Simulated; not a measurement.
Run report: GaSbN₂, single-point calculation

The run: single-point calculation of GaSbN₂ (slab, 4 atoms in the cell). Method and program: DFT PBE+D3(BJ), scalar-relativistic, plane waves, PAW, PAW set soft_1, no spin polarisation.

Figures and captions count atoms from 1; the log counts them from 0 in places.

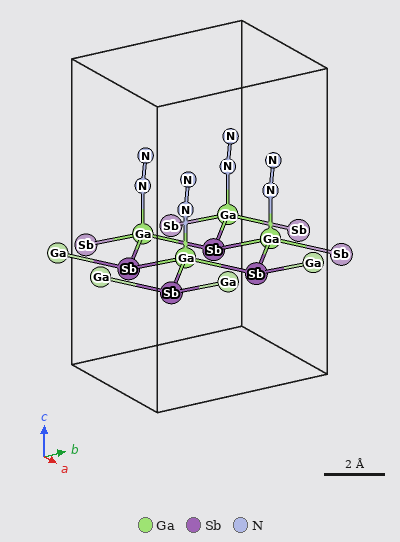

Fig. 1: The structure (ball-and-stick view of the 2 × 2 repeat of the cell, with the vacuum cut short, seen slightly off an axis; neighbours outside the cell are drawn fainter). An atom can appear more than once, as a periodic image.

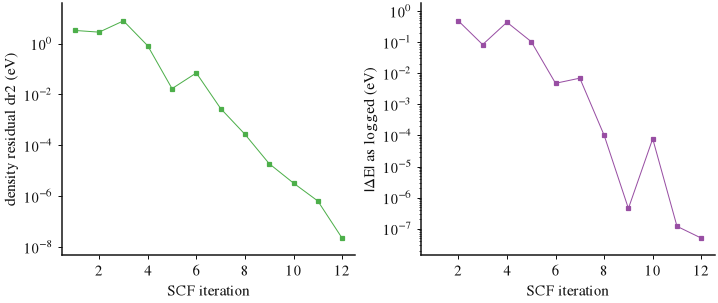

Fig. 2: Convergence of the self-consistent field: density residual dr2 and size of the energy change against the SCF iteration. The residual falls unevenly and jumps up by a factor of two or more 2 times on the way down.

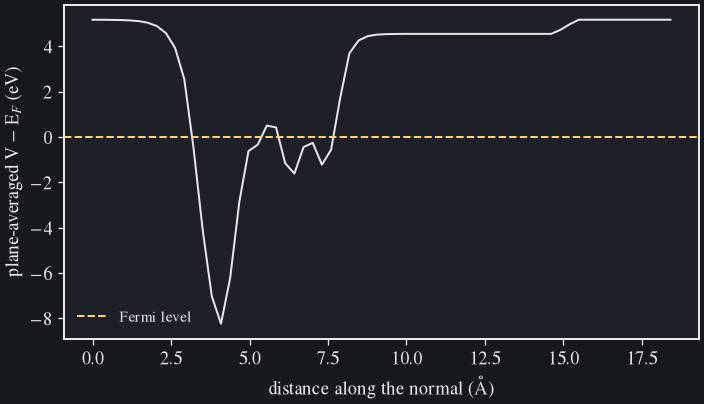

Fig. 3: Plane average of the electrostatic potential energy of an electron across the cell, from the Fermi level. The vacuum level lies 4.55 eV above the Fermi level on the upper side and 5.17 eV on the lower.

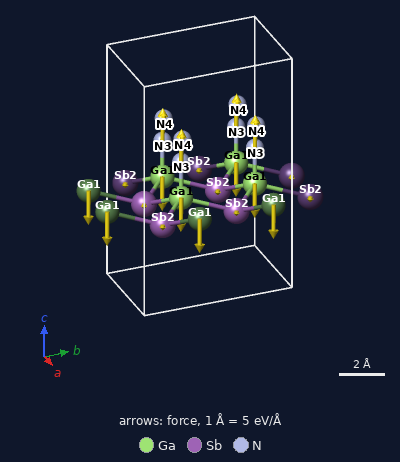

Fig. 4: Forces on the atoms as yellow arrows (ball-and-stick view of the 2 × 2 repeat of the cell, with the vacuum cut short, seen slightly off an axis; neighbours outside the cell are drawn fainter; atoms are numbered from 1 in the order of the input). The largest act on Ga1 (7.87 eV/Å); N3 (7.64 eV/Å). The geometry is not a stationary point of this energy.

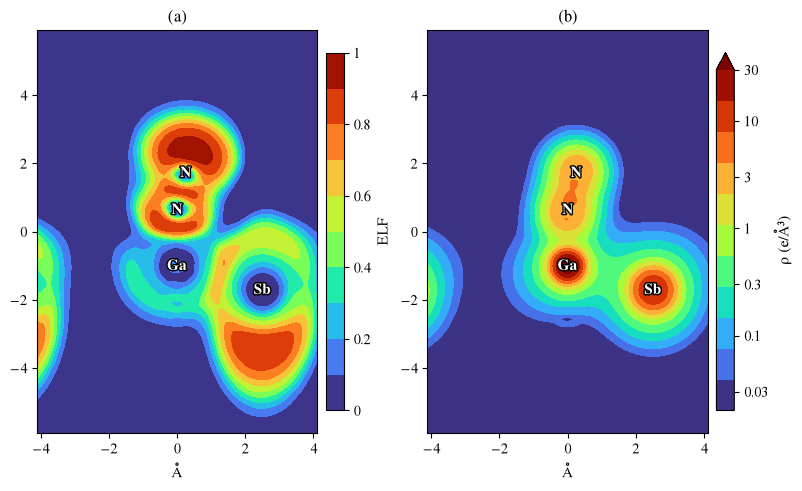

Fig. 5: (a) ELF; (b) valence electron density on the (110) plane of the calculation cell, a cut from vacuum to vacuum. The section cuts through Ga, Sb and N sites. N–N (1.12 Å): ρ at the midpoint is about 4.3 e/Å³; the ELF peaks at about 0.85 between the atoms (inside overlapping PAW spheres, so only a guide); a double or triple bond. Ga–N (1.64 Å): ρ at the midpoint is about 1.3 e/Å³; the ELF is about 0.50 at the midpoint. Ga–Sb (2.61 Å): ρ is about 0.43 e/Å³ halfway; the ELF peaks at about 0.70 between the atoms. The density dies away to nearly zero in the vacuum. The fields are those of the smooth PAW valence density.

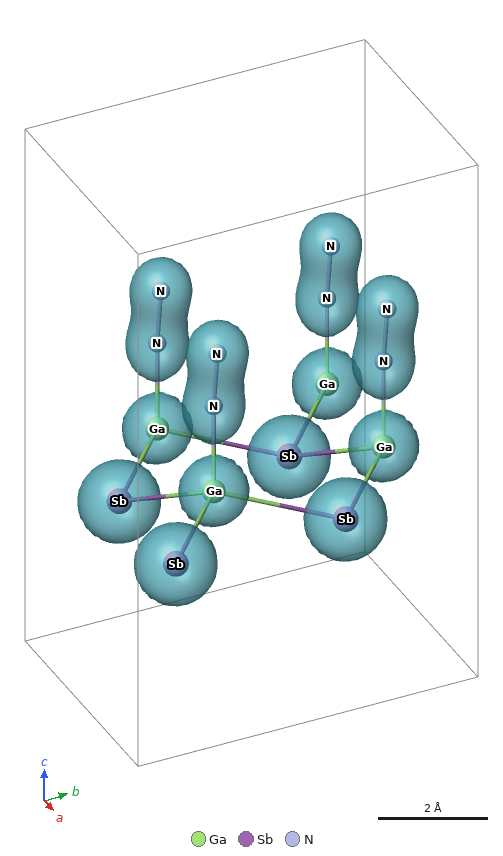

Fig. 6: Isosurface of the valence pseudo-density at 1.5 e/Å³ (cyan), seen slightly off an axis. Sticks mark near contacts. At this value the density breaks into separate islands; it holds about 60 % of the electrons treated as valence (semicore included). It is pinched off along the Ga–N (1.64 Å) and Ga–Sb (2.61 Å) contacts. On the grid the lowest density along these lines, outside the cores, is 4.3 e/Å³ (N–N, 1.12 Å), 1.2 e/Å³ (Ga–N, 1.64 Å) and 0.43 e/Å³ (Ga–Sb, 2.61 Å).

These pictures come from the run below.

The input
```yaml
crystal:
  lattice:
    - [4.3491655207, 0.0, 0.0]
    - [-2.1745827604, 3.7664878262, 0.0]
    - [0.0, 0.0, 18.7051453226]
  atoms:
    - { symbol: Ga, position: [0.3333333333, 0.6666666667, 0.2515428371] }
    - { symbol: Sb, position: [0.6666666667, 0.3333333333, 0.2138449037] }
    - { symbol: "N", position: [0.3333333333, 0.6666666667, 0.3392192476] }
    - { symbol: "N", position: [0.3999845861, 0.6666666667, 0.3970555759] }
basis:
  ecutwfc: 420
kpoints:
  mp_grid: { grid: [6, 6, 1] }
hamiltonian:
  xc: pbe
  pseudopotentials: { kind: paw, paw: { folder: soft_1 } }
  dispersion: d3bj
scf:
  occupations: { method: gaussian, width: 0.05 }
output:
  forces: true
  eigenvalues: true
  write_density: true
  write_potential: true
  elf: true
  volumetric_format: npy
efield:
  axis: 3
  dipole_correction: true
  ramp_width: 0.04
```

Run as:
```bash
dft run input.yaml --threads 1 --pin off --max-ram 3072MiB --backend cpu --events-out ev --progress --plain --runs-dir out
```

Log
```
Engine: dft, aarch64-unknown-linux-gnu
Pseudopotentials: kind: paw
Pseudopotential: Ga, paw, valence charge 13, recommended cutoff 420 eV (normal), [file]
Pseudopotential: Sb, paw, valence charge 15, recommended cutoff 420 eV (normal), [file]
Pseudopotential: N, paw, valence charge 5, recommended cutoff 420 eV (normal), [file]
Functional definition: PBE
  parameter kappa = 0.804
  parameter beta = 0.06672455060314922
  exchange = pbe_x(kappa = kappa, mu = beta*pi^2/3)
  correlation = pbe_c(beta = beta)
Crystal: 4 atoms, lattice volume = 306.410 Å³
Basis set: ecut = 420 eV, 6021 PW (Γ), exchange–correlation on 60×60×256 points (8 copies of the dense FFT grid, shifted against one another)
Bands: 23, of which v1, the nominal top of the filled ones, is band 19 counted from 1 (18 counted from 0)
Symmetry: 1 space group operations
Space group: P1 (ITA 1), of the structure as read, at distance tolerance 6.7e-5 Å
k-points: 20 of 36 (time reversal used)
Non-local potential: Ga, projectors of the file, l = 0: 2, l = 1: 2, l = 2: 3, l = 3: 1
Non-local potential: Sb, projectors of the file, l = 0: 2, l = 1: 2, l = 2: 2, l = 3: 1
Non-local potential: N, projectors of the file, l = 0: 2, l = 1: 2, l = 2: 1
PAW form: soft (Blöchl's): semilocal exchange-correlation on the pseudo side does not see the compensation charge
PAW one-centre angular grid: Ga, 590 points (default); XC on 64 Gauss nodes
PAW one-centre angular grid: Sb, 590 points (default); XC on 64 Gauss nodes
PAW one-centre angular grid: N, 110 points (default); XC on 64 Gauss nodes
Initial density: superposition of atomic densities (neutral atoms: chi_scale 0, normalization atom)
Initial wavefunctions: pseudopotential atomic-orbital guess
Functional: x = pbe(κ = 0.804, μ = 0.2195149727645171), c = pbe(β = 0.06672455060314922)
SCF iter   1: F=—  HF=-11034.625126 eV  |F-HF|=—  |Δ(HF+E_count)|=         —  Δρ=3.78e-2  dr2=3.30e0  ethr=3.10e-3  p=0.000 e·Å  D=5.33e-7 V/Å  ΔV_dip=-0.00 eV  dr2_dipole=2.88e-2  V_vac-E_F(+/−)=5.79/5.79 eV  ⟨swp⟩=7.3  Hψ=2527  notcnv=0
efield: sawtooth ramp at fractional position 0.7855 (placed from the atoms, in the widest stretch of the axis that holds none; the zero of the levels goes with the place), width 0.0400; the density the first Hamiltonian is built on has a dipole p = 0.000 e·Å; the dipole correction subtracts the counter field D = 5.33e-7 V/Å, which shifts the + side's vacuum level by -0.00 eV against the − side's; the planar-averaged density in the ramp window peaks in size at 3.0e-6 e/Å³
preconditioner: auto → Resta (q_TF=auto, 1.927 Å⁻¹)  ε∞=1.8  [insulator: Δε(μ)=1.042 eV  Ē_g=12.090 eV  σ=0.050 eV  W_gap=1.00  n_scr=40 (ndim 8)  ℏωp=10.8 eV  f_vac=0.656  D(μ)=0.00/eV (n_scr^D=0)  ε∞_Penn≈1.8  vacuum switching on, ρ_ref=1.1e-2 e/Å³]
SCF iter   2: F=—  HF=-11034.140310 eV  |F-HF|=—  |Δ(HF+E_count)|=   4.85e-1  Δρ=2.03e-2  dr2=2.83e0  ethr=3.10e-3  p=-0.100 e·Å  D=-5.93e-2 V/Å  ΔV_dip=1.11 eV  dr2_dipole=6.54e-1  V_vac-E_F(+/−)=6.13/5.02 eV  ⟨swp⟩=3.1  Hψ=1061  notcnv=0
SCF iter   3: F=—  HF=-11034.223924 eV  |F-HF|=—  |Δ(HF+E_count)|=   8.36e-2  Δρ=2.43e-2  dr2=7.86e0  ethr=3.10e-3  p=0.220 e·Å  D=1.30e-1 V/Å  ΔV_dip=-2.43 eV  dr2_dipole=2.06e0  V_vac-E_F(+/−)=3.92/6.35 eV  ⟨swp⟩=3.9  Hψ=970  notcnv=0  recentre
SCF iter   4: F=—  HF=-11033.786102 eV  |F-HF|=—  |Δ(HF+E_count)|=   4.38e-1  Δρ=1.05e-2  dr2=8.21e-1  ethr=3.10e-3  p=0.002 e·Å  D=1.45e-3 V/Å  ΔV_dip=-0.03 eV  dr2_dipole=1.71e-1  V_vac-E_F(+/−)=5.17/5.19 eV  ⟨swp⟩=3.0  Hψ=851  notcnv=0
SCF iter   5: F=—  HF=-11033.682140 eV  |F-HF|=—  |Δ(HF+E_count)|=   1.04e-1  Δρ=2.67e-3  dr2=1.70e-2  ethr=2.16e-3  p=0.067 e·Å  D=3.98e-2 V/Å  ΔV_dip=-0.74 eV  dr2_dipole=3.59e-4  V_vac-E_F(+/−)=4.52/5.27 eV  ⟨swp⟩=2.0  Hψ=700  notcnv=0
SCF iter   6: F=—  HF=-11033.686906 eV  |F-HF|=—  |Δ(HF+E_count)|=   4.77e-3  Δρ=2.28e-3  dr2=7.04e-2  ethr=4.48e-5  p=0.074 e·Å  D=4.34e-2 V/Å  ΔV_dip=-0.81 eV  dr2_dipole=1.67e-2  V_vac-E_F(+/−)=4.43/5.24 eV  ⟨swp⟩=2.3  Hψ=826  notcnv=0
SCF iter   7: F=—  HF=-11033.679933 eV  |F-HF|=—  |Δ(HF+E_count)|=   6.97e-3  Δρ=5.67e-4  dr2=2.81e-3  ethr=4.48e-5  p=0.053 e·Å  D=3.15e-2 V/Å  ΔV_dip=-0.59 eV  dr2_dipole=6.52e-4  V_vac-E_F(+/−)=4.57/5.16 eV  ⟨swp⟩=2.6  Hψ=813  notcnv=0
SCF iter   8: F=—  HF=-11033.679830 eV  |F-HF|=—  |Δ(HF+E_count)|=   1.02e-4  Δρ=1.80e-4  dr2=2.73e-4  ethr=7.39e-6  p=0.056 e·Å  D=3.29e-2 V/Å  ΔV_dip=-0.61 eV  dr2_dipole=5.15e-5  V_vac-E_F(+/−)=4.56/5.17 eV  ⟨swp⟩=1.0  Hψ=508  notcnv=0
SCF iter   9: F=—  HF=-11033.679831 eV  |F-HF|=—  |Δ(HF+E_count)|=   4.51e-7  Δρ=5.03e-5  dr2=1.90e-5  ethr=7.17e-7  p=0.057 e·Å  D=3.34e-2 V/Å  ΔV_dip=-0.63 eV  dr2_dipole=4.16e-6  V_vac-E_F(+/−)=4.55/5.17 eV  ⟨swp⟩=2.4  Hψ=630  notcnv=0
SCF iter  10: F=—  HF=-11033.679909 eV  |F-HF|=—  |Δ(HF+E_count)|=   7.85e-5  Δρ=1.88e-5  dr2=3.28e-6  ethr=5.00e-8  p=0.056 e·Å  D=3.33e-2 V/Å  ΔV_dip=-0.62 eV  dr2_dipole=7.30e-7  V_vac-E_F(+/−)=4.55/5.17 eV  ⟨swp⟩=2.2  Hψ=677  notcnv=0
SCF iter  11: F=—  HF=-11033.679909 eV  |F-HF|=—  |Δ(HF+E_count)|=   1.20e-7  Δρ=6.94e-6  dr2=6.50e-7  ethr=8.63e-9  p=0.056 e·Å  D=3.33e-2 V/Å  ΔV_dip=-0.62 eV  dr2_dipole=1.52e-7  V_vac-E_F(+/−)=4.55/5.17 eV  ⟨swp⟩=1.9  Hψ=629  notcnv=0
SCF iter  12: F=-11033.679909 eV  HF=-11033.679909 eV  |F-HF|=2.14e-8  |Δ(HF+E_count)|=   5.01e-8  Δρ=1.72e-6  dr2=2.25e-8  ethr=2.63e-10  p=0.056 e·Å  D=3.33e-2 V/Å  ΔV_dip=-0.62 eV  dr2_dipole=4.50e-9  V_vac-E_F(+/−)=4.55/5.17 eV  ⟨swp⟩=8.3  Hψ=3406  notcnv=0
SCF 1 converged in 12 iterations: F = -11033.679909 eV  dr2 = 2.25e-8
  greatest PAW one-centre occupation: 0.995 electrons in one spin orbital (limit 2), on the Sb atom at site 1 (counted from 0), in its partial waves of l = 2
WARN: The output density's exchange-correlation potential varies sharply where the density is thin. Do not read a vacuum level from v_tot or v_xc, or from such a field of the output density. On a cell that repeats whose density bears no net charge and no dipole along the vacuum's axis use v_es (v_loc + v_h of the components); under efield.dipole_correction with no amplitude use v_es + v_field, which holds any external_charges[].barrier, or the levels of the report's work_function block, which leave it out; under a non-zero efield.amplitude the vacuum is tilted and has no level; on a cell that repeats and bears such a dipole with no correction it is tilted too, and efield.dipole_correction with no amplitude gives each side of its ramp a level where efield: is served; in a cell that repeats whose density bears a net charge (total_charge, or a fill off its count) it is curved and has none; of a slab under crystal.periodic whose density bears no net charge use v_es, which has a level on each side, short of where the two are joined; of another it falls or rises all the way out and has none; of a slab beside external_charges read slab_vacuum_level instead, which it has where they leave it neutral. The grid or the basis barely resolves most such structure, and the values can differ between equally converged runs; as a rule a tighter scf.convergence.dr2_threshold does not remove it. Where the density itself ripples (under the LDA too) a higher basis.ecutwfc lessens it. The files hold the spikes' plane waves up to the density's cutoff. Files: v_tot_of_output_density and the like, and their columns of v_z.tsv (output.write_potential); v_xc_of_output_density and the like, and their columns of v_comp_z.tsv (output.write_potential_components). Measured: with its Gaussian average of σ = 0.25 Å subtracted twice, the exchange-correlation potential is over 0.1 eV at 527 of the grid points where the equally averaged density (valence and model cores) is under 1e-3 e/Å³, and 1.58 eV at the most among them, at an averaged density of 9.1e-4 e/Å³. The input density's (outcome.potential() and, of a run that writes arrays, v_tot and v_xc) is over 0.1 eV, so measured, at 527 points of its own thin density, 1.58 eV at the most. See output.write_potential in the manual, Limitations
SCF converged after 12 iterations
Free energy (F): -11033.679909 eV
Harris-Foulkes:  -11033.679909 eV  (|F-HF|=2.14e-8)
Internal energy: -11033.679909 eV  (E = F + TS)
E sigma→0 (E₀):  -11033.679909 eV
Fermi energy:    -1.747050 eV
Dipole field:    D = 0.033346 V/Å  (p = 0.056465 e·Å, saw-weighted, corrected)
Work function:   Φ+ = 4.5494 eV   Φ− = 5.1731 eV
Levels:          The Fermi level and band energies are counted from a zero that moves with the ramp; work functions are not
--- Per-component energies (eV) ---
  E_band       = -655.575464
  E_kinetic    = 528.582970
  E_local      = -18957.281435  (includes V_loc(G=0)·N_el)
  E_nonlocal   = 372.998133
  E_hartree    = 9250.060650
  E_xc         = -276.471968
  E_vxc        = -290.992935  (∫ρ·V_xc dr)
  E_paw        = -6794.435049  (= ΣΔE_a)
  E_vpaw       = -809.904660  (= ΣTr[D̂ρ^β])
  E_aug_tail   = 0.001648  (compensation charges beyond the density's cutoff)
  E_efield     = 0.000941  (sawtooth field / dipole correction)
  E_vefield    = 0.905058  (∫n·V_field dr)
  E_ewald      = 4843.348305
  E_disp       = -0.484103  (pairwise vdW)
  E_smearing   = -0.000000  (= −TS)
  E_closure    = -0.000000  (closes the sum)
  Σ components = -11033.679909   (vs F -11033.679909, Δ=0.00e0)
--- Forces (eV/Å), atoms counted from 1 ---
  atom   1  Ga    -0.21581421     0.00140611    -7.86998968
  atom   2  Sb    -0.12053572    -0.02322522    -1.25921506
  atom   3  N      0.47642472     0.01864342     7.62990148
  atom   4  N     -0.14006683     0.00317593     1.49930201
  max |Σ_I F_I| component: 7.95e-6 eV/Å
--- Band table (eV; the first three rows and the last of 20) ---
  k-point 0: bands = ["-30.1433", "-30.1410", "-30.0321", "-30.0251", "-30.0027", "-26.0115", "-18.3225", "-17.1087", "-17.1075", "-16.9587", "-16.9585", "-14.2714", "-11.1231", "-9.6562", "-9.6357", "-8.8579", "-2.6860", "-2.5257", "-2.4859", "-1.1477", "-0.4729", "-0.3832", "1.9075"]
  k-point 1: bands = ["-30.1431", "-30.1403", "-30.0322", "-30.0254", "-30.0020", "-26.0089", "-18.3218", "-17.1117", "-17.1085", "-16.9628", "-16.9537", "-14.1645", "-11.0451", "-9.6938", "-9.6464", "-8.8574", "-4.1164", "-2.9001", "-2.5928", "-0.9291", "-0.5467", "0.5787", "2.1966"]
  k-point 2: bands = ["-30.1433", "-30.1384", "-30.0325", "-30.0258", "-30.0007", "-26.0038", "-18.3204", "-17.1184", "-17.1100", "-16.9710", "-16.9436", "-13.9368", "-10.8496", "-9.7498", "-9.6431", "-8.9017", "-5.8567", "-3.4593", "-2.5096", "-0.8556", "-0.5149", "0.4476", "3.0002"]
  k-point 19: bands = ["-30.1440", "-30.1368", "-30.0334", "-30.0253", "-30.0002", "-26.0010", "-18.3199", "-17.1219", "-17.1104", "-16.9754", "-16.9384", "-13.8225", "-10.6834", "-9.7803", "-9.6736", "-8.9182", "-6.5895", "-3.6977", "-2.3654", "-0.7398", "-0.4391", "0.0866", "2.7284"]
```

Results in brief

| quantity | value |
| --- | --- |
| outcome | converged |
| electrons treated | 38 |
| free energy | −11033.6799 eV |
| work function, top face | 4.55 eV |
| work function, bottom face | 5.17 eV |
| Fermi energy | −1.747 eV |
| gap on the k-point mesh | 1.20 eV |
| work function (upper face) | 4.55 eV |
| largest force (length of the vector) | 7.873 eV/Å |
| hardware | 1 thread of Arm Neoverse V1, 24 GiB of memory available, shared host |
| wall time | 21 s |
| peak memory | 0.46 GiB |

Warnings of the run: the exchange-correlation potential is rough where the density is thin.
